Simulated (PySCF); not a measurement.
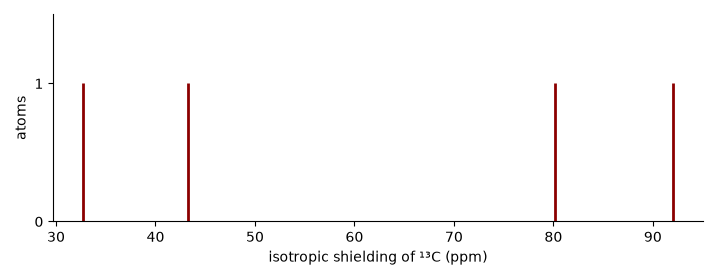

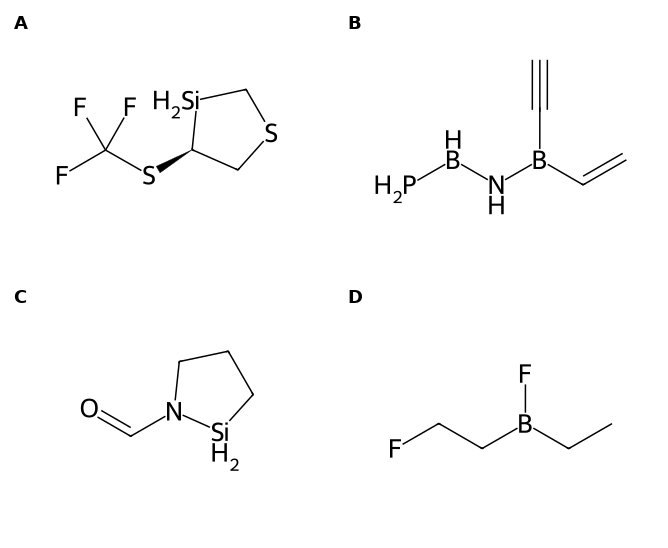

The sticks are computed shieldings of one of the molecules, for one fixed geometry (GFN2-xTB) with near-equal lines merged to their mean. Low shielding means a high chemical shift. Method: GIAO PBE0/pcSseg-1 NMR shielding, non-relativistic, gas phase (PySCF 2.14.0).

**Match the spectrum to a structure.**

B, `C#CB(C=C)NBP`. Its 4 C atoms give lines at 32.7, 43.3, 80.2, 92.0 ppm.

The geometry is semi-empirical. Around B, P, Si such bond lengths and angles can be off by a tenth of an ångström or more and by several degrees, and values that hang on the shape move with them.

Run times: 4 timed runs behind this (PBE0/pcSseg-1 NMR shielding; inputs of 16 to 17 atoms) took 16 to 58 s of wall time each, on one thread of Arm Neoverse V1 or Arm Neoverse V2. The hosts were shared with other jobs.
